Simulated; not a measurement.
**Single-point calculation, with input and output: C$_{4}$H$_{7}$NO**

C$_{4}$H$_{7}$NO, computed with SVWN5/cc-pVDZ, RKS.

The geometry comes from this level: PBE0-D4/def2-TZVP.

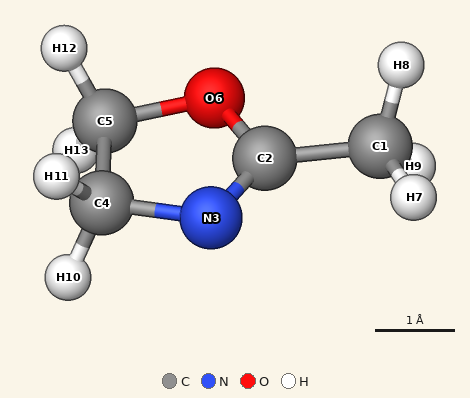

Figure 1. The input geometry (ball-and-stick view, seen at a tilt; atoms are numbered from 1 in the order of the input). Bond lengths as drawn: C–C 1.48 to 1.54 Å, C–H 1.09 Å, C–N 1.26 to 1.46 Å and C–O 1.36 to 1.43 Å.

**Input**
```yaml
crystal:
  periodic: [false, false, false]
  atoms:
    - {symbol: C, position_ang: [-1.359820, -0.816450, 1.439010]}
    - {symbol: C, position_ang: [-0.377510, -0.344290, 0.437550]}
    - {symbol: "N", position_ang: [0.524080, -1.035830, -0.117470]}
    - {symbol: C, position_ang: [1.239190, -0.145560, -1.023300]}
    - {symbol: C, position_ang: [0.543370, 1.217660, -0.863660]}
    - {symbol: O, position_ang: [-0.484280, 0.966720, 0.105630]}
    - {symbol: H, position_ang: [-1.197090, -1.872220, 1.640680]}
    - {symbol: H, position_ang: [-2.375960, -0.662720, 1.069020]}
    - {symbol: H, position_ang: [-1.258220, -0.243200, 2.363190]}
    - {symbol: H, position_ang: [2.297590, -0.110470, -0.751630]}
    - {symbol: H, position_ang: [1.180300, -0.529250, -2.045330]}
    - {symbol: H, position_ang: [0.070050, 1.576310, -1.779680]}
    - {symbol: H, position_ang: [1.198290, 1.999320, -0.474030]}
basis:
  gaussian:
    orbitals: cc-pVDZ
hamiltonian:
  xc: {name: SVWN5}
accuracy: high
output: {orbitals: {seedname: orbitals}}
```

Run on 1 thread of Arm Neoverse V2, 24 GiB of memory available, shared host.

Launch command:
```bash
dft run run.yaml --threads 1 --pin off --max-ram 3480MiB --events-out events.jsonl --progress --plain --runs-dir runs
```

**What the program printed**
```
Functional definition: SVWN5
  name "SVWN5"
  exchange = slater_x
  correlation = vwn5_c
2940 factors; integrals over basis functions are off by at most 3.4e-9 eV
mean field evaluation 1: about -7721.6674 eV, gradient 6.9e1 eV
mean field evaluation 2: about -7706.8081 eV, gradient 1.0e2 eV
mean field evaluation 4: about -7732.9072 eV, gradient 7.5e0 eV
mean field evaluation 8: about -7733.0104 eV, gradient 1.7e-1 eV
mean field evaluation 16: about -7733.0104 eV, gradient 7.0e-5 eV
mean field -7733.01041754 eV, -284.1828912220 hartree, gradient 2.3e-8 eV, S^2 0.000000; 0 other end points of the search recorded, 0 dependent functions left out
reference -7733.01042108 eV, -284.1828913521 hartree; 23, 23 occupied and 96, 96 virtual orbitals, 2940 factors
Total energy: -7733.01042108 eV, -284.1828913521 hartree
```

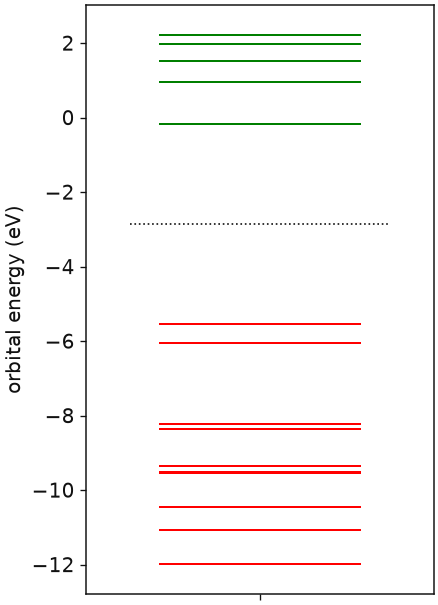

Figure 2. Orbital energies near the frontier; the dotted line parts filled from empty levels, and levels within 0.02 eV of each other stand side by side. Highest filled −5.54 eV, lowest empty −0.16 eV, 5.38 eV apart.

**Summary**

| quantity | value |
| --- | --- |
| outcome | converged |
| total energy | −284.182891 hartree |
| basis functions | 119 |
| SCF solution under orbital rotations | stable |
| HOMO | −5.54 eV |
| LUMO | −0.16 eV |
| wall time | 7.5 s |
| peak memory | 0.41 GiB |
